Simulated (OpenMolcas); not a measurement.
**Single-point calculation of C₂H₄GaN (part 1 of 2)**

C₂H₄GaN, computed with CASSCF/STO-3G (OpenMolcas 26.06).

The geometry comes from this level: PBE0-D4/def2-TZVP.

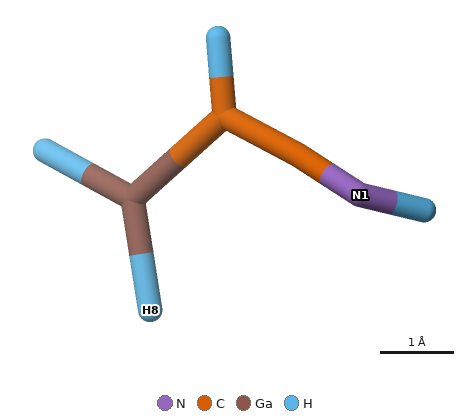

Fig. 1: The structure as given in the input (stick view, seen at a tilt; atoms are numbered from 1 in the order of the input). Sticks mark near contacts. Bond lengths as drawn: C–C 1.31 Å, C–Ga 1.93 Å, C–H 1.08 Å, C–N 1.21 Å, Ga–H 1.56 Å and H–N 1.01 Å.

Input:
```
* C2H4GaN CASSCF
>>> EXPORT MOLCAS_PRINT=2

&GATEWAY
 COORD
 8
 angstrom
 N        0.336900       2.061700      -0.854600
 C        0.365600       1.114900      -0.096000
 C        0.472300       0.025700       0.622800
 Ga      -0.381300      -1.593600       0.007200
 H       -0.411400       2.740600      -0.770200
 H        1.040500       0.073900       1.545200
 H       -0.231900      -2.886400       0.876300
 H       -1.190600      -1.536800      -1.330700
 BASIS = STO-3G
 GROUP = NoSym
 RICD

&SEWARD

&RASSCF
 FILEORB = $CurrDir/step1.ScfOrb
 SPIN = 1
 NACTEL = 4 0 0
 INACTIVE = 25
 RAS2 = 4
 ORBLISTING = NoCore
 ORBAPPEAR = Compact
```

Launched with:
```bash
export MOLCAS_MEM=1860
pymolcas step2.inp > step2.log
```

The program's output:
```
--- Start Module: gateway ---

                                              &GATEWAY

                       available to each process: 1.9 GB of memory, 1 thread

++    Symmetry information:
      ---------------------

                    Character Table for C1

                             E
                    a        1  x, y, xy, Rz, z, xz, Ry, yz, Rx, I
--

++    Basis set information:
      ----------------------

      Basis set label: N.STO-3G.........

      Electronic valence basis set:
      ------------------
      Associated Effective Charge   7.000000 au
      Associated Actual Charge      7.000000 au
      Nuclear Model: Point charge

      Shell  nPrim  nBasis  Cartesian Spherical Contaminant
         s       6       2        X
         p       3       1        X

      Basis set label: C.STO-3G.........

      Electronic valence basis set:
      ------------------
      Associated Effective Charge   6.000000 au
      Associated Actual Charge      6.000000 au
      Nuclear Model: Point charge

      Shell  nPrim  nBasis  Cartesian Spherical Contaminant
         s       6       2        X
         p       3       1        X

      Basis set label: GA.STO-3G.........

      Electronic valence basis set:
      ------------------
      Associated Effective Charge  31.000000 au
      Associated Actual Charge     31.000000 au
      Nuclear Model: Point charge

      Shell  nPrim  nBasis  Cartesian Spherical Contaminant
         s      12       4        X
         p       9       3        X
         d       3       1                 X

      Basis set label: H.STO-3G.........

      Electronic valence basis set:
      ------------------
      Associated Effective Charge   1.000000 au
      Associated Actual Charge      1.000000 au
      Nuclear Model: Point charge

      Shell  nPrim  nBasis  Cartesian Spherical Contaminant
         s       3       1        X
--

++    Molecular structure info:
      -------------------------

                    ************************************************
                    **** Cartesian Coordinates / bohr, angstrom ****
                    ************************************************

     Center  Label                x              y              z                     x              y              z
        1      N1               0.636649       3.896048      -1.614960              0.336900       2.061700      -0.854600
        2      C2               0.690884       2.106856      -0.181414              0.365600       1.114900      -0.096000
        3      C3               0.892518       0.048566       1.176921              0.472300       0.025700       0.622800
        4      GA4             -0.720553      -3.011468       0.013606             -0.381300      -1.593600       0.007200
        5      H5              -0.777433       5.178983      -1.455467             -0.411400       2.740600      -0.770200
        6      H6               1.966260       0.139651       2.920005              1.040500       0.073900       1.545200
        7      H7              -0.438227      -5.454505       1.655967             -0.231900      -2.886400       0.876300
        8      H8              -2.249908      -2.904131      -2.514659             -1.190600      -1.536800      -1.330700

                    ***************************************
                    *    InterNuclear Distances / bohr    *
                    ***************************************

               1 N1            2 C2            3 C3            4 GA4           5 H5            6 H6
    1 N1       0.000000
    2 C2       2.293296        0.000000
    3 C3       4.760587        2.474326        0.000000
    4 GA4      7.225510        5.312948        3.649535        0.000000
    5 H5       1.915982        3.635538        6.003281        8.321352        0.000000
    6 H6       6.036911        3.887837        2.049283        5.059216        7.215780        0.000000
    7 H7       9.964295        7.862890        5.681915        2.957278       11.084546        6.218837
    8 H8       7.442050        6.261172        5.676356        2.956784        8.284130        7.521718

               7 H7            8 H8
    7 H7       0.000000
    8 H8       5.213513        0.000000

                    *******************************************
                    *    InterNuclear Distances / angstrom    *
                    *******************************************

               1 N1            2 C2            3 C3            4 GA4           5 H5            6 H6
    1 N1       0.000000
    2 C2       1.213560        0.000000
    3 C3       2.519194        1.309357        0.000000
    4 GA4      3.823575        2.811491        1.931251        0.000000
    5 H5       1.013894        1.923844        3.176800        4.403470        0.000000
    6 H6       3.194596        2.057355        1.084434        2.677222        3.818426        0.000000
    7 H7       5.272878        4.160862        3.006740        1.564924        5.865689        3.290867
    8 H8       3.938163        3.313270        3.003798        1.564663        4.383773        3.980322

               7 H7            8 H8
    7 H7       0.000000
    8 H8       2.758872        0.000000

                    **************************************
                    *    Valence Bond Angles / degree    *
                    **************************************
                          Atom centers                 Phi
                      2 C2       1 N1       5 H5       119.20
                      1 N1       2 C2       3 C3       173.77
                      2 C2       3 C3       6 H6       118.21
                      7 H7       4 GA4      8 H8       123.66

           ***************************************************************
           *              Valence Dihedral Angles / degree               *
           ***************************************************************
                    Atom centers                       Phi1     Phi2     Theta
           3 C3       2 C2       1 N1       5 H5        173.77   119.20   155.95
           1 N1       2 C2       3 C3       6 H6        173.77   118.21   114.42
--

            Nuclear Potential Energy            206.75908595 au

--- Stop Module: gateway /rc=_RC_ALL_IS_WELL_ ---

--- Start Module: seward ---

                                              &SEWARD

                       available to each process: 1.9 GB of memory, 1 thread

               SEWARD will generate:
                  Multipole Moment integrals up to order  2
                  Kinetic Energy integrals
                  Nuclear Attraction integrals (point charge)
                  One-Electron Hamiltonian integrals
                  Velocity integrals
                  Orbital angular momentum around ( -0.2096  -1.1735  -0.0822 )
                  Velocity quadrupole around ( -0.2096  -1.1735  -0.0822 )
                  RI decomposed two-electron repulsion integrals stored Cholesky style
                   - acCD auxiliary basis
                   - CD Threshold:   1.00E-04

                   Integrals are discarded if absolute value <: 1.00E-14
                   Integral cutoff threshold is set to       <: 1.00E-16

            Nuclear Potential Energy            206.75908595 au

      Basis set specifications :
      Symmetry species         a
      Basis functions           37

--- Stop Module: seward /rc=_RC_ALL_IS_WELL_ ---

--- Start Module: rasscf ---

                                              &RASSCF

                       available to each process: 1.9 GB of memory, 1 thread

      Header of the ONEINT file:
      --------------------------

      OrdInt status: non-squared

      Cartesian coordinates in angstrom:
      -----------------------------------------------------
      No.  Label        X            Y            Z
      -----------------------------------------------------
       1   N1         0.33690000   2.06170000  -0.85460000
       2   C2         0.36560000   1.11490000  -0.09600000
       3   C3         0.47230000   0.02570000   0.62280000
       4   GA4       -0.38130000  -1.59360000   0.00720000
       5   H5        -0.41140000   2.74060000  -0.77020000
       6   H6         1.04050000   0.07390000   1.54520000
       7   H7        -0.23190000  -2.88640000   0.87630000
       8   H8        -1.19060000  -1.53680000  -1.33070000
      -----------------------------------------------------
      Nuclear repulsion energy =  206.75908595

++    Wave function specifications:
      -----------------------------

      Number of closed shell electrons          50
      Number of electrons in active shells       4
      Max number of holes in RAS1 space          0
      Max nr of electrons in RAS3 space          0
      Number of inactive orbitals               25
      Number of active orbitals                  4
      Number of secondary orbitals               8
      Spin quantum number                      0.0
      State symmetry                             1
--

++    Orbital specifications:
      -----------------------

      Symmetry species                           1
                                                 a
      Frozen orbitals                            0
      Inactive orbitals                         25
      Active orbitals                            4
      RAS1 orbitals                              0
      RAS2 orbitals                              4
      RAS3 orbitals                              0
      Secondary orbitals                         8
      Deleted orbitals                           0
      Number of basis functions                 37
--

++    CI expansion specifications:
      ----------------------------

      Number of CSFs                            20
      Number of spin combinations               21
      Number of determinants                    36
      Number of root(s) required                 1
      Root chosen for geometry opt.              1
      CI root used                               1

      highest root included in the CI            1
      max. size of the explicit Hamiltonian     20
--

++    Optimization specifications:
      ----------------------------

      RASSCF algorithm: LK RI/DF
      Maximum number of macro iterations       200
      Maximum number of SX iterations          100
      Threshold for RASSCF energy            1.000E-08
      Threshold for max MO rotation          1.000E-01
      Threshold for max BLB element          1.000E-04
      Level shift parameter                  5.000E-01
      Make Quasi-Newton update
--

      The MO-coefficients are taken from the file:
      step1.ScfOrb
      Title: SCF orbitals

      Total molecular charge    0.00

      ************************************************************************************************************************
      *                                            Wave function control section                                             *
      ************************************************************************************************************************

                                         RASSCF iterations: Energy and convergence statistics
                                         ----------------------------------------------------
```

Time and hardware: the OpenMolcas run behind this (8 atoms in its input) took 3.9 s on one thread of AMD EPYC 7R43 (Zen 3). The host was shared with other jobs.
